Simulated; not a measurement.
# States layer by layer in 1T-PtTe₂ monolayer

The density of states of 1T-PtTe₂ monolayer, projected onto the atoms of each layer (PBE-D3(BJ), 42 × 42 k-points in the plane). Symbols along the top name the layers, the dashed line is the valence edge. The brightest or darkest 1 % of values share one colour.

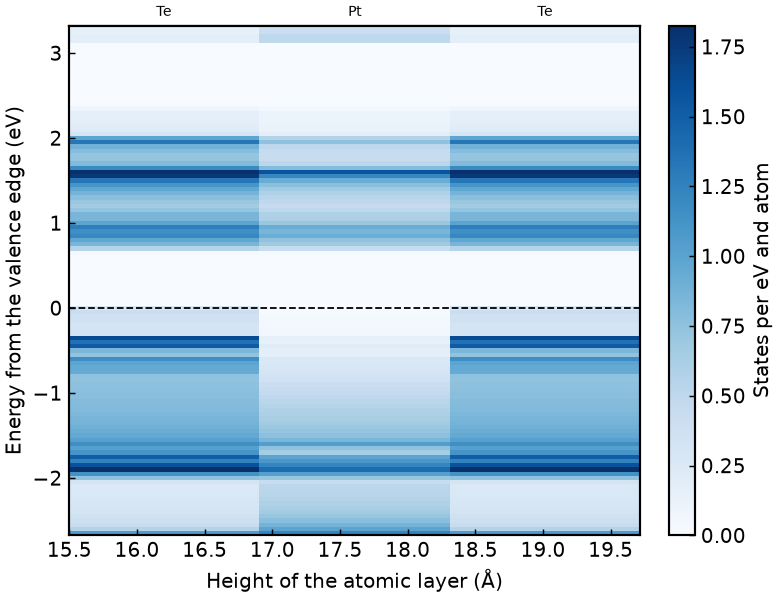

On this mesh of k-points the gap is 0.66 eV, and no layer has states in it. In the top 1 eV of the valence band the Te layers at 16.2 and 19.0 Å have the most states per atom (0.74 per eV), in the lowest 1 eV of the conduction band the Te layers at 16.2 and 19.0 Å (1.01). Spin–orbit coupling is left out. Whether such a sheet can be made isn't tested here.

Unless a measurement is named, the values are calculated.

The run (SCF, bands and DOS, PBE-D3(BJ), Te2Pt, 3 atoms, k-mesh 42×42×1, cutoff 420 eV) took 79 s on 4 threads of Arm Neoverse V2, shared host.
